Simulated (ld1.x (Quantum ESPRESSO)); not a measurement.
# Pseudopotential generation for sulfur: TM, PBE

Task: generate the file, and judge it by its errors in other configurations, its logarithmic derivatives, its ghosts and its cutoff.

The numbers are computed with ld1.x (Quantum ESPRESSO) 7.5 (PBE, scalar-relativistic, spin-unpolarised reference atom).

### Step 1. Settings

The settings as typed:

- element: sulfur (S, Z = 16)
- type: norm-conserving Troullier–Martins (Kleinman–Bylander form)
- frozen core: [Ne]
- valence charge: 6
- reference configuration: 3s2 3p4
- partial waves: 3s (bound): rc 1.20 bohr; 3p (bound): rc 1.50 bohr; 3d channel at -0.05 Ry: rc 1.35 bohr
- local potential: all-electron potential smoothed inside 0.95 bohr (lloc = -1)
- core correction: Bessel-smoothed model core inside 0.95 bohr

The nodes and maxima of the atom's own shells, from an earlier all-electron run, set the scale for the radii.

All-electron outer shells of the reference configuration (PBE, scalar-relativistic, ld1.x):

```
shell  level (eV)  outermost node (bohr)  outermost maximum (bohr)
   2s     -211.71                   0.13                      0.39
   2p     -156.51                      –                      0.33
   3s      -17.26                   0.60                      1.40
   3p       -7.01                   0.58                      1.61
```

### Step 2. Generating the potential

S.in

```
 &input
   title='S', zed=16., rel=1, dft='PBE', iswitch=3,
   config='[Ne] 3s2 3p4 3d-2',
   nld=3, rlderiv=1.65, eminld=-3.0, emaxld=5.0, deld=0.02
 /
 &inputp
   pseudotype=2, tm=.true., lloc=-1, rcloc=0.95,
   nlcc=.true., new_core_ps=.true., rcore=0.95,
   file_pseudopw='S.UPF', file_wfcaegen='ae.wfc', file_wfcncgen='nc.wfc', file_beta='beta', file_chi='chi'
 /
3
3S  1  0   2.00   0.00  1.20  1.20  0.0
3P  2  1   4.00   0.00  1.50  1.50  0.0
3D  3  2  -2.00  -0.05  1.35  1.35  0.0
 &test
   configts(1)='3s2 3p4'
 /
```

Started as:

```sh
$ ld1.x < S.in > S.out
```

The output, S.out (without the banner and most projector matrices):

```text
     Program LD1 v.7.5
     --------------------------- All-electron run ----------------------------

     S
     scalar relativistic calculation

     atomic number is 16.00
     dft =PBE   lsd =0 sic =0 latt =0  beta=0.20 tr2=1.0E-14
     Exchange-correlation= PBE
                           (   1   4   3   4   0   0   0)
     mesh =1151 r(mesh) =  99.72449 a.u. xmin = -7.00 dx = 0.01250
     1 Ry =  13.60569312 eV, c = 137.03599908

     n l     nl                  e(Ry)          e(Ha)          e(eV)
     1 0     1S 1( 2.00)      -176.8331       -88.4165     -2405.9365
     2 0     2S 1( 2.00)       -15.5603        -7.7802      -211.7088
     2 1     2P 1( 6.00)       -11.5030        -5.7515      -156.5061
     3 0     3S 1( 2.00)        -1.2683        -0.6342       -17.2564
     3 1     3P 1( 4.00)        -0.5151        -0.2576        -7.0088

     final scf error:  9.0E-15 reached in  24 iterations

     Etot =    -798.093271 Ry,    -399.046635 Ha,  -10858.612127 eV

     Ekin =     801.127733 Ry,     400.563866 Ha,   10899.898083 eV
     Encl =   -1902.852675 Ry,    -951.426338 Ha,  -25889.629557 eV
     Eh   =     354.564312 Ry,     177.282156 Ha,    4824.093224 eV
     Exc  =     -50.932641 Ry,     -25.466320 Ha,    -692.973877 eV

     normalization and overlap integrals

     s(1S/1S) =  1.000000  <r> =   0.0969  <r2> =    0.0126  r(max) =   0.0633
     s(2S/2S) =  1.000000  <r> =   0.4790  <r2> =    0.2731  r(max) =   0.3877
     s(2P/2P) =  1.000000  <r> =   0.4425  <r2> =    0.2449  r(max) =   0.3254
     s(3S/3S) =  1.000000  <r> =   1.6944  <r2> =    3.3424  r(max) =   1.4048
     s(3P/3P) =  1.000000  <r> =   2.0716  <r2> =    5.1763  r(max) =   1.6119

     ------------------------ End of All-electron run ------------------------

     --------------------- Generating NC pseudopotential ---------------------

      Generating local potential from pseudized AE potential:
      Matching radius rcloc =   0.9500

      Local pseudo, rcloc= 0.954 Estimated cut-off energy=    26.46 Ry

      Computing core charge for nlcc:

       r > 0.95 : true rho core
      Core charge pseudized with two Bessel functions
      Integrated core pseudo-charge :   3.98

      Wfc   3S  rcut= 1.194  Using Troullier-Martins method

      Wfc   3P  rcut= 1.495  Using Troullier-Martins method

      Wfc   3D  rcut= 1.353  Using Troullier-Martins method

     ------------------- End of pseudopotential generation -------------------

     [... the all-electron block is printed once more ...]


     Computing logarithmic derivative in   1.64244
     Computing logarithmic derivative in   1.64244
     Computing the partial wave expansion
     R is outside the sphere for l=    0 j= 0.00
     R is outside the sphere for l=    1 j= 0.00
     R is outside the sphere for l=    2 j= 0.00

     ---------------------- Testing the pseudopotential ----------------------

     S
     scalar relativistic calculation

     atomic number is 16.00   valence charge is  6.00
     dft =PBE   lsd =0 sic =0 latt =0  beta=0.20 tr2=1.0E-14
     mesh =1151 r(mesh) =  99.72449 xmin = -7.00 dx = 0.01250

     n l     nl             e AE (Ry)        e PS (Ry)    De AE-PS (Ry)
     1 0     3S   1( 2.00)       -1.26832       -1.26833        0.00000
     2 1     3P   1( 4.00)       -0.51514       -0.51514        0.00000

     eps = 1.6E-15  iter =  4

     Etot =    -798.093271 Ry,    -399.046635 Ha,  -10858.612127 eV
     Etotps =   -28.188243 Ry,     -14.094122 Ha,    -383.520586 eV

     Ekin =       7.221966 Ry,       3.610983 Ha,      98.259850 eV
     Encl =     -44.597573 Ry,     -22.298787 Ha,    -606.780893 eV
     Ehrt =      16.777356 Ry,       8.388678 Ha,     228.267562 eV
     Ecxc =     -12.503371 Ry,      -6.251685 Ha,    -170.117022 eV
     (Ecc =      -7.920474 Ry,      -3.960237 Ha,    -107.763534 eV)
     Epseu=       4.913378 Ry,       2.456689 Ha,      66.849918 eV

     ---------------------- End of pseudopotential test ----------------------
```

It took 4 s on 1 thread of Intel Xeon Platinum 8259CL at 2.50GHz, shared host. This counts the later configuration tests of the new file too.

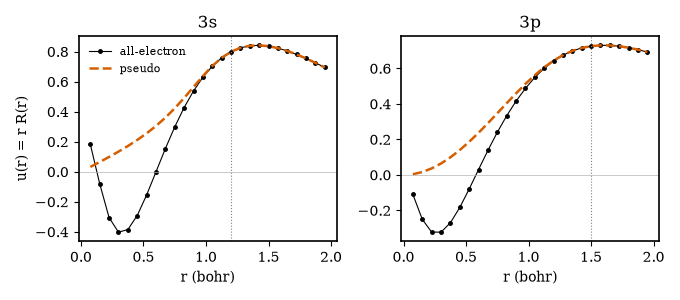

Bound waves of the atom and their pseudo partners (3s, 3p), with the matching radii dotted. The curves join 26 sampled radii.

### Step 3. Configuration tests

S.test.in

```
 &input
   title='S', zed=16., rel=1, dft='PBE', iswitch=2,
   config='[Ne] 3s2 3p4 3d-2'
 /
 &test
   file_pseudo='S.UPF', nconf=8,
   configts(1)='3s2 3p4',
   configts(2)='3s2 3p3',
   configts(3)='3s2 3p2',
   configts(4)='3s2 3p1',
   configts(5)='3s0 3p6',
   configts(6)='3s2 3p3.5',
   configts(7)='3s1 3p5',
   configts(8)='3s2 3p0'
 /
```

Started as:

```sh
$ ld1.x < S.test.in > S.test.out
```

S.test.out, the pseudopotential blocks, each with the warnings that came before it:

```text
     ---------------------- Testing the pseudopotential ----------------------

     S
     scalar relativistic calculation

     atomic number is 16.00   valence charge is  6.00
     dft =PBE   lsd =0 sic =0 latt =0  beta=0.20 tr2=1.0E-14
     mesh =1151 r(mesh) =  99.72449 xmin = -7.00 dx = 0.01250

     n l     nl             e AE (Ry)        e PS (Ry)    De AE-PS (Ry)
     1 0     3S   1( 2.00)       -1.26832       -1.26833        0.00000
     2 1     3P   1( 4.00)       -0.51514       -0.51514        0.00000

     eps = 3.5E-16  iter =  4

     Etot =    -798.093271 Ry,    -399.046635 Ha,  -10858.612127 eV
     Etotps =   -28.188243 Ry,     -14.094121 Ha,    -383.520578 eV

     Ekin =       7.221966 Ry,       3.610983 Ha,      98.259859 eV
     Encl =     -44.597573 Ry,     -22.298787 Ha,    -606.780897 eV
     Ehrt =      16.777356 Ry,       8.388678 Ha,     228.267563 eV
     Ecxc =     -12.503371 Ry,      -6.251685 Ha,    -170.117023 eV
     (Ecc =      -7.920474 Ry,      -3.960237 Ha,    -107.763534 eV)
     Epseu=       4.913378 Ry,       2.456689 Ha,      66.849919 eV

     ---------------------- End of pseudopotential test ----------------------

     ---------------------- Testing the pseudopotential ----------------------

     S
     [...]
     n l     nl             e AE (Ry)        e PS (Ry)    De AE-PS (Ry)
     1 0     3S   1( 2.00)       -2.03078       -2.03038       -0.00039
     2 1     3P   1( 3.00)       -1.23448       -1.23419       -0.00029

     eps = 2.2E-15  iter =  9

     Etot =    -797.228268 Ry,    -398.614134 Ha,  -10846.843170 eV
     Etotps =   -27.323312 Ry,     -13.661656 Ha,    -371.752598 eV
     dEtot_ae =       0.865002 Ry
     dEtot_ps =       0.864931 Ry,   Delta E=       0.000072 Ry

     [...]
     ---------------------- End of pseudopotential test ----------------------

     ---------------------- Testing the pseudopotential ----------------------

     S
     [...]
     n l     nl             e AE (Ry)        e PS (Ry)    De AE-PS (Ry)
     1 0     3S   1( 2.00)       -2.89551       -2.89421       -0.00130
     2 1     3P   1( 2.00)       -2.05644       -2.05593       -0.00051

     eps = 1.6E-15  iter =  7

     Etot =    -795.590456 Ry,    -397.795228 Ha,  -10824.559602 eV
     Etotps =   -25.685823 Ry,     -12.842911 Ha,    -349.473420 eV
     dEtot_ae =       2.502814 Ry
     dEtot_ps =       2.502420 Ry,   Delta E=       0.000394 Ry

     [...]
     ---------------------- End of pseudopotential test ----------------------

     ---------------------- Testing the pseudopotential ----------------------

     S
     [...]
     n l     nl             e AE (Ry)        e PS (Ry)    De AE-PS (Ry)
     1 0     3S   1( 2.00)       -3.83970       -3.83701       -0.00269
     2 1     3P   1( 1.00)       -2.96012       -2.96045        0.00033

     eps = 3.2E-15  iter =  7

     Etot =    -793.088429 Ry,    -396.544214 Ha,  -10790.517782 eV
     Etotps =   -23.183897 Ry,     -11.591948 Ha,    -315.432982 eV
     dEtot_ae =       5.004842 Ry
     dEtot_ps =       5.004346 Ry,   Delta E=       0.000496 Ry

     [...]
     ---------------------- End of pseudopotential test ----------------------

     ---------------------- Testing the pseudopotential ----------------------

     S
     [...]
     n l     nl             e AE (Ry)        e PS (Ry)    De AE-PS (Ry)
     1 0     3S   1( 0.00)       -1.36416       -1.36356       -0.00061
     2 1     3P   1( 6.00)       -0.59357       -0.59300       -0.00057

     eps = 7.3E-15  iter = 14

     Etot =    -796.568914 Ry,    -398.284457 Ha,  -10837.872201 eV
     Etotps =   -26.663669 Ry,     -13.331835 Ha,    -362.777698 eV
     dEtot_ae =       1.524356 Ry
     dEtot_ps =       1.524574 Ry,   Delta E=      -0.000217 Ry

     [...]
     ---------------------- End of pseudopotential test ----------------------

     ---------------------- Testing the pseudopotential ----------------------

     S
     [...]
     n l     nl             e AE (Ry)        e PS (Ry)    De AE-PS (Ry)
     1 0     3S   1( 2.00)       -1.63479       -1.63464       -0.00015
     2 1     3P   1( 3.50)       -0.86020       -0.86007       -0.00013

     eps = 2.6E-15  iter = 11

     Etot =    -797.750777 Ry,    -398.875388 Ha,  -10853.952260 eV
     Etotps =   -27.845755 Ry,     -13.922877 Ha,    -378.860793 eV
     dEtot_ae =       0.342494 Ry
     dEtot_ps =       0.342488 Ry,   Delta E=       0.000006 Ry

     [...]
     ---------------------- End of pseudopotential test ----------------------

     ---------------------- Testing the pseudopotential ----------------------

     S
     [...]
     n l     nl             e AE (Ry)        e PS (Ry)    De AE-PS (Ry)
     1 0     3S   1( 1.00)       -1.31802       -1.31801       -0.00001
     2 1     3P   1( 5.00)       -0.55568       -0.55552       -0.00016

     eps = 5.7E-15  iter = 13

     Etot =    -797.335435 Ry,    -398.667718 Ha,  -10848.301247 eV
     Etotps =   -27.430284 Ry,     -13.715142 Ha,    -373.208022 eV
     dEtot_ae =       0.757836 Ry
     dEtot_ps =       0.757959 Ry,   Delta E=      -0.000123 Ry

     [...]
     ---------------------- End of pseudopotential test ----------------------

     BEWARE! Errors in PS-KS equations
     Warning: n=1, l=0 expected 0 nodes, found 1
     Warning: n=2, l=1 expected 0 nodes, found 1
     ---------------------- Testing the pseudopotential ----------------------

     S
     [...]
     n l     nl             e AE (Ry)        e PS (Ry)    De AE-PS (Ry)
     1 0     3S   1( 2.00)       -4.84547       -4.87906        0.03359  !
     2 1     3P   1( 0.00)       -3.92855       -3.92855        0.00000

     eps = 4.2E-19  iter = 32

     Etot =    -789.648916 Ry,    -394.824458 Ha,  -10743.720824 eV
     Etotps =   -17.678591 Ry,      -8.839295 Ha,    -240.529480 eV
     dEtot_ae =       8.444355 Ry
     dEtot_ps =      10.509652 Ry,   Delta E=      -2.065297 Ry

     [...]
     ---------------------- End of pseudopotential test ----------------------
```

1 test gave no usable energy difference (3s2 3p0).

The tests as a table, with energies relative to 3s2 3p4. The frozen-core shift comes from a second all-electron run, not shown, with the core orbitals held at their reference shape; it is that run's ΔE less the relaxed one.

| valence configuration | charge | ΔE all-electron (eV) | error AE − PS (meV) | frozen-core shift (meV) |
| --- | --- | --- | --- | --- |
| 3s2 3p3 | +1 | 11.769 | +1.0 | +1.2 |
| 3s2 3p2 | +2 | 34.053 | +5.4 | +8.7 |
| 3s2 3p1 | +3 | 68.094 | +6.7 | +35 |
| 3s0 3p6 | 0 | 20.740 | -3.0 | +1.4 |
| 3s2 3p3.5 | +0.5 | 4.660 | +0.1 | +0.2 |
| 3s1 3p5 | 0 | 10.311 | -1.7 | +0.3 |

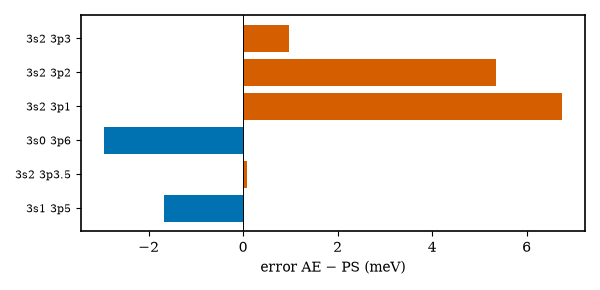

Error of the potential in each test configuration.

### Step 4. Logarithmic derivatives

Taken from the files of the generation run. The phase is arctan(r·u′/u) with u = r·R, unwrapped, with energies in Ry. A pole is an energy at which the radial function vanishes at the test radius. The pseudo phase is shifted by a multiple of π to meet the all-electron one at the reference energy. Levels narrower than the energy grid can be missing from the poles. The last column is the largest difference on the grid between −1 and +1 Ry.

| channel | radius (bohr) | reference (Ry) | poles AE | poles PS | window around the reference with phases within 0.05 rad (Ry) | largest difference near zero (rad) |
| --- | --- | --- | --- | --- | --- | --- |
| s | 1.64 | -1.27 | 2.83 | 3.00 | above -2.5 | 0.008 |
| p | 1.64 | -0.52 | 3.99 | 3.44 | below 4.0 | 0.010 |
| d | 1.64 | -0.05 | 4.68 | 4.69 | the whole range | 0.000 |

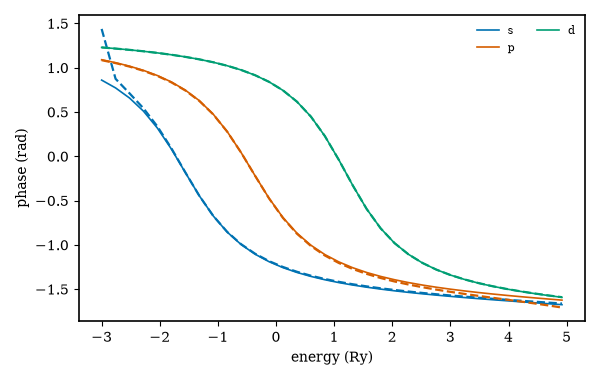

All-electron (solid) and pseudo (dashed) phases against energy.

### Step 5. Plane-wave convergence, by spherical Bessel functions

This step uses the generator's waves and projectors in a separate script. Basis: spherical Bessel functions vanishing at 20 bohr, q² up to the cutoff; potential fixed at the reference.

All-electron valence levels (Ry): 3s -1.2683, 3p -0.5151. The lowest levels of each channel (Ry) by cutoff; the last column sums, over occupied levels, occupation times the distance from the level at 400 Ry. A positive value at high cutoff is not a bound level.

| cutoff (Ry) | s #1 | s #2 | p #1 | d #1 | f #1 | Σ f·Δε (mRy) |
| --- | --- | --- | --- | --- | --- | --- |
| 8 | -1.1765 | -0.0244 | -0.4965 | 0.0706 | 0.1174 | 258.3 |
| 18 | -1.2540 | -0.0265 | -0.5139 | 0.0704 | 0.1174 | 33.6 |
| 35 | -1.2748 | -0.0514 | -0.5151 | 0.0703 | 0.1174 | 13.2 |
| 50 | -2.1152 | -1.2651 | -0.5151 | 0.0702 | 0.1174 | 6.5 |
| 80 | -2.9456 | -1.2673 | -0.5151 | 0.0702 | 0.1174 | 2.0 |
| 100 | -3.0139 | -1.2679 | -0.5151 | 0.0702 | 0.1174 | 0.9 |
| 120 | -3.0253 | -1.2682 | -0.5151 | 0.0702 | 0.1174 | 0.3 |
| 400 | -3.0332 | -1.2683 | -0.5151 | 0.0702 | 0.1174 | 0.0 |

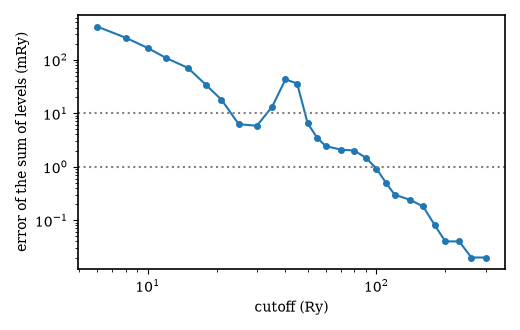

Occupation-weighted error of the valence levels against the cutoff; the dotted lines mark 10 and 1 mRy.

The sum stays within 10 mRy from 50 Ry and within 1 mRy from 100 Ry. The sum leaves out empty levels, which can need more. Ghost test: ghost state, bound below the all-electron valence or empty levels of the same l: s at -41.3 eV.

### Step 6. Results

| quantity | value |
| --- | --- |
| cutoffs for 10 and 1 mRy, occupied levels | 50 Ry and 100 Ry |
| bound ghosts | s at -41.27 eV |
| largest test error (AE − PS) | +6.7 meV, for 3s2 3p1 (1 test unsolved) |
| largest phase difference near zero energy, channels read | 0.010 rad |

In words: It has a bound ghost (s), a state that the atom doesn't have, and that rules the file out. The worst unpolarised test, 3s2 3p1, is off by 6.7 meV on 68.1 eV; by total energies transferability rates as good where solved. Atomic tests can pass in spite of a ghost, since they solve only for the levels asked. Of the tests 1 gave no usable energy difference, which is a warning in itself. It counts as of middling hardness, with 50 Ry needed at the looser tolerance. The slowest occupied level is 3s: taken alone it needs 80 Ry to come within 1 mRy, against 25 Ry for 3p. Near zero energy the phases of the channels with partial waves agree within 0.010 rad. These are tests on the free atom; a crystal test is still owed.
